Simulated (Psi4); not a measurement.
## Interaction calculation, with input and output: C2H4 (part 1 of 2)

- system: C2H4, SMILES C#C.[H][H]
- method: SSAPT0/def2-TZVP, RHF (Psi4 1.11)

The geometry comes from this level: GFN2-xTB.

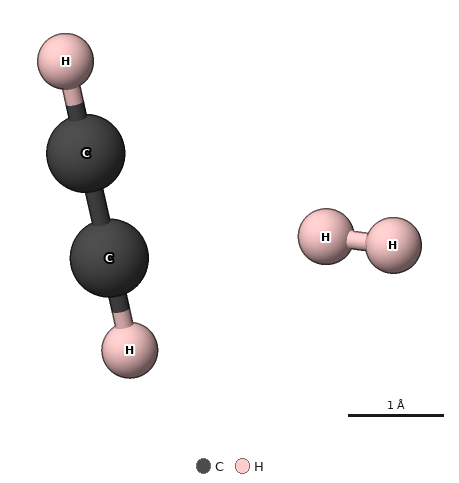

The input geometry (ball-and-stick view, seen at an oblique angle). Bond lengths as drawn: C–C 1.19 Å, C–H 1.05 Å and H–H 0.78 Å.

**Input file (job.py)**
```python
import psi4

psi4.set_memory(1600000000)
psi4.set_num_threads(1)
psi4.core.set_output_file('run.log', False)

molecule = psi4.geometry("""
0 1
C     -0.141660    -0.129070     1.125440
C     -0.450800     0.953690     0.727840
H      0.131020    -1.079870     1.477180
H     -0.722660     1.903660     0.373570
--
0 1
H      0.508060    -0.651510    -1.512750
H      0.676030    -0.996910    -2.191280
symmetry c1
no_reorient
no_com
""")

options = {'basis': 'def2-TZVP', 'scf_type': 'df', 'freeze_core': 'true'}
psi4.set_options(options)

e, wfn = psi4.energy("ssapt0", return_wfn=True)
print(f'ssapt0 energy: {e:.10f} Eh')
```

Launched with:
```bash
python job.py
```

**Log**
```
=> Loading Basis Set <=

    Name: DEF2-TZVP
    Role: ORBITAL
    Keyword: BASIS

   => Loading Basis Set <=

    Name: DEF2-TZVP
    Role: ORBITAL
    Keyword: BASIS

  //>>>>>>>>>>>>>>>>>>>>>>>>>>>>>>>>>>>//
  //              Dimer HF             //
  //<<<<<<<<<<<<<<<<<<<<<<<<<<<<<<<<<<<//

   => Loading Basis Set <=

    Name: DEF2-TZVP
    Role: ORBITAL
    Keyword: BASIS

         ---------------------------------------------------------
                                   SCF
                              RHF Reference
                        1 Threads,   1525 MiB Core
         ---------------------------------------------------------

  ==> Geometry <==

    Molecular point group: c1
    Full point group: C1

    Geometry (in Angstrom), charge = 0, multiplicity = 1:

       Center              X                  Y                   Z               Mass
    ------------   -----------------  -----------------  -----------------  -----------------
         C           -0.141660000000    -0.129070000000     1.125440000000    12.000000000000
         C           -0.450800000000     0.953690000000     0.727840000000    12.000000000000
         H            0.131020000000    -1.079870000000     1.477180000000     1.007825032230
         H           -0.722660000000     1.903660000000     0.373570000000     1.007825032230
         H            0.508060000000    -0.651510000000    -1.512750000000     1.007825032230
         H            0.676030000000    -0.996910000000    -2.191280000000     1.007825032230

  Running in c1 symmetry.

  Rotational constants: A =      1.23637  B =      0.43533  C =      0.32199 [cm^-1]
  Rotational constants: A =  37065.35992  B =  13050.89672  C =   9652.94005 [MHz]
  Nuclear repulsion =   30.269299400268011

  Charge       = 0
  Multiplicity = 1
  Electrons    = 16
  Nalpha       = 8
  Nbeta        = 8

  ==> Algorithm <==

  SCF Algorithm Type is DF.
  DIIS enabled.
  MOM disabled.
  Fractional occupation disabled.
  Guess Type is SAD.
  Energy threshold   = 1.00e-08
  Density threshold  = 1.00e-08
  Integral threshold = 1.00e-12

  ==> Primary Basis <==

  Basis Set: DEF2-TZVP
    Blend: DEF2-TZVP
    Number of shells: 38
    Number of basis functions: 86
    Number of Cartesian functions: 96
    Spherical Harmonics?: true
    Max angular momentum: 3

   => Loading Basis Set <=

    Name: (DEF2-TZVP AUX)
    Role: JKFIT
    Keyword: DF_BASIS_SCF

  ==> Integral Setup <==

  DFHelper Memory: AOs need 0.014 GiB; user supplied 1.118 GiB.
  SCF_SUBTYPE=INCORE selected. In-core MEM_DF algorithm will be used.
  Using in-core AOs.

  ==> MemDFJK: Density-Fitted J/K Matrices <==

    J tasked:                   Yes
    K tasked:                   Yes
    wK tasked:                   No
    Memory [MiB]:              1144
    Algorithm:                 Core
    Schwarz Cutoff:           1E-12
    Mask sparsity (%):       0.4867
    Fitting Condition:        1E-10

   => Auxiliary Basis Set <=

  Basis Set: (DEF2-TZVP AUX)
    Blend: DEF2-UNIVERSAL-JKFIT
    Number of shells: 74
    Number of basis functions: 222
    Number of Cartesian functions: 258
    Spherical Harmonics?: true
    Max angular momentum: 4

  Minimum eigenvalue in the overlap matrix is 2.8933474342E-05.
  Reciprocal condition number of the overlap matrix is 4.8823951286E-06.
    Using symmetric orthogonalization.

  ==> Pre-Iterations <==

  SCF Guess: Superposition of Atomic Densities via on-the-fly atomic UHF (no occupation information).

   -------------------------
    Irrep   Nso     Nmo
   -------------------------
     A         86      86
   -------------------------
    Total      86      86
   -------------------------

  ==> Iterations <==

                           Total Energy        Delta E     RMS |[F,P]|

   @DF-RHF iter SAD:   -76.81262815423597   -7.68126e+01   0.00000e+00
   @DF-RHF iter   1:   -77.93222543920264   -1.11960e+00   3.57664e-03 DIIS/ADIIS
   @DF-RHF iter   2:   -77.97643642253369   -4.42110e-02   1.21403e-03 DIIS/ADIIS
   @DF-RHF iter   3:   -77.98185724402319   -5.42082e-03   1.53451e-04 DIIS/ADIIS
   @DF-RHF iter   4:   -77.98202858773347   -1.71344e-04   1.58359e-05 DIIS
   @DF-RHF iter   5:   -77.98203064894946   -2.06122e-06   3.20261e-06 DIIS
   @DF-RHF iter   6:   -77.98203072495826   -7.60088e-08   1.30644e-06 DIIS
   @DF-RHF iter   7:   -77.98203073268444   -7.72617e-09   4.18748e-07 DIIS
   @DF-RHF iter   8:   -77.98203073370613   -1.02169e-09   6.90559e-08 DIIS
   @DF-RHF iter   9:   -77.98203073378791   -8.17835e-11   2.75216e-08 DIIS
   @DF-RHF iter  10:   -77.98203073380894   -2.10321e-11   1.11532e-08 DIIS
   @DF-RHF iter  11:   -77.98203073381283   -3.89377e-12   1.64160e-09 DIIS
  Energy and wave function converged.

  ==> Post-Iterations <==

    Orbital Energies [Eh]
    ---------------------

    Doubly Occupied:

       1A    -11.240630     2A    -11.236600     3A     -1.035377
       4A     -0.773080     5A     -0.687670     6A     -0.573888
       7A     -0.415066     8A     -0.414113

    Virtual:

       9A      0.155687    10A      0.163257    11A      0.165170
      12A      0.182419    13A      0.191284    14A      0.256477
      15A      0.328943    16A      0.333330    17A      0.350287
      18A      0.458048    19A      0.476834    20A      0.483375
      21A      0.485923    22A      0.526225    23A      0.664647
      24A      0.732612    25A      0.747726    26A      0.770134
      27A      0.826685    28A      0.923091    29A      0.937356
      30A      1.094783    31A      1.096161    32A      1.124546
      33A      1.161328    34A      1.276140    35A      1.284449
      36A      1.378069    37A      1.431785    38A      1.483254
      39A      1.697031    40A      1.720174    41A      1.762175
      42A      1.840025    43A      1.847831    44A      1.889745
      45A      1.909980    46A      2.186610    47A      2.205791
      48A      2.233019    49A      2.254413    50A      2.267985
      51A      2.275771    52A      2.392114    53A      2.754310
      54A      2.758466    55A      2.780138    56A      2.783062
      57A      2.815217    58A      2.819225    59A      2.825954
      60A      2.873373    61A      2.963408    62A      2.970713
      63A      3.052096    64A      3.112310    65A      3.241284
      66A      3.241794    67A      3.277156    68A      3.327621
      69A      3.342360    70A      3.346463    71A      3.363297
      72A      3.401005    73A      3.405569    74A      3.624838
      75A      3.936307    76A      3.936898    77A      4.103657
      78A      4.239887    79A      4.241373    80A      5.037532
      81A      5.038534    82A      5.056532    83A      5.187787
      84A      5.896727    85A     23.050437    86A     23.878194

    Final Occupation by Irrep:
              A
    DOCC [     8 ]
    NA   [     8 ]
    NB   [     8 ]

  @DF-RHF Final Energy:   -77.98203073381283

   => Energetics <=

    Nuclear Repulsion Energy =             30.2692994002680109
    One-Electron Energy =                -163.7498117641613931
    Two-Electron Energy =                  55.4984816300805406
    Total Energy =                        -77.9820307338128487

Computation Completed

Properties will be evaluated at   0.000000,   0.000000,   0.000000 [a0]

Properties computed using the SCF density matrix

 Multipole Moments:

 ------------------------------------------------------------------------------------
     Multipole            Electronic (a.u.)      Nuclear  (a.u.)        Total (a.u.)
 ------------------------------------------------------------------------------------

 L = 1.  Multiply by 2.5417464519 to convert [e a0] to [Debye]
 Dipole X            :          5.5836908           -5.5979546           -0.0142638
 Dipole Y            :         -7.7717865            7.7915109            0.0197244
 Dipole Z            :        -17.4701888           17.5109582            0.0407693
 Magnitude           :                                                    0.0474831

 ------------------------------------------------------------------------------------

	total time  =          1 seconds =       0.02 minutes

  //>>>>>>>>>>>>>>>>>>>>>>>>>>>>>>>>>>>//
  //            Monomer A HF           //
  //<<<<<<<<<<<<<<<<<<<<<<<<<<<<<<<<<<<//

  ==> Geometry <==

    Molecular point group: c1
    Full point group: C1

    Geometry (in Angstrom), charge = 0, multiplicity = 1:

       Center              X                  Y                   Z               Mass
    ------------   -----------------  -----------------  -----------------  -----------------
         C           -0.141660000000    -0.129070000000     1.125440000000    12.000000000000
         C           -0.450800000000     0.953690000000     0.727840000000    12.000000000000
         H            0.131020000000    -1.079870000000     1.477180000000     1.007825032230
         H           -0.722660000000     1.903660000000     0.373570000000     1.007825032230
      Gh(H)           0.508060000000    -0.651510000000    -1.512750000000     1.007825032230
      Gh(H)           0.676030000000    -0.996910000000    -2.191280000000     1.007825032230

  Running in c1 symmetry.

  Rotational constants: A =      1.23637  B =      0.43533  C =      0.32199 [cm^-1]
  Rotational constants: A =  37065.35992  B =  13050.89672  C =   9652.94005 [MHz]
  Nuclear repulsion =   24.992709124190959

  Charge       = 0
  Multiplicity = 1
  Electrons    = 14
  Nalpha       = 7
  Nbeta        = 7

  ==> Iterations <==

                           Total Energy        Delta E     RMS |[F,P]|

   @DF-RHF iter SAD:   -75.93914489397855   -7.59391e+01   0.00000e+00
   @DF-RHF iter   1:   -76.80475158786271   -8.65607e-01   3.54874e-03 DIIS/ADIIS
   @DF-RHF iter   2:   -76.84639726222684   -4.16457e-02   1.22187e-03 DIIS/ADIIS
   @DF-RHF iter   3:   -76.85176135447134   -5.36409e-03   1.41308e-04 DIIS/ADIIS
   @DF-RHF iter   4:   -76.85190739694949   -1.46042e-04   1.62535e-05 DIIS
   @DF-RHF iter   5:   -76.85190958323099   -2.18628e-06   2.97934e-06 DIIS
   @DF-RHF iter   6:   -76.85190965824417   -7.50132e-08   5.51019e-07 DIIS
   @DF-RHF iter   7:   -76.85190966064481   -2.40064e-09   2.00059e-07 DIIS
   @DF-RHF iter   8:   -76.85190966080560   -1.60796e-10   5.53493e-08 DIIS
   @DF-RHF iter   9:   -76.85190966082351   -1.79057e-11   3.37615e-09 DIIS
  Energy and wave function converged.

  ==> Post-Iterations <==

    Final Occupation by Irrep:
              A
    DOCC [     7 ]
    NA   [     7 ]
    NB   [     7 ]

  @DF-RHF Final Energy:   -76.85190966082351

   => Energetics <=

    Nuclear Repulsion Energy =             24.9927091241909594
    One-Electron Energy =                -152.1127991338205163
    Two-Electron Energy =                  50.2681803488060481
    Total Energy =                        -76.8519096608235088

Computation Completed

Properties will be evaluated at   0.000000,   0.000000,   0.000000 [a0]

Properties computed using the SCF density matrix

 Multipole Moments:

 ------------------------------------------------------------------------------------
     Multipole            Electronic (a.u.)      Nuclear  (a.u.)        Total (a.u.)
```

The Psi4 run behind this (6 atoms in its input) took 4.8 s of wall time on one thread of AMD EPYC 7R43 (Zen 3). The host was shared with other jobs, which can slow a run.
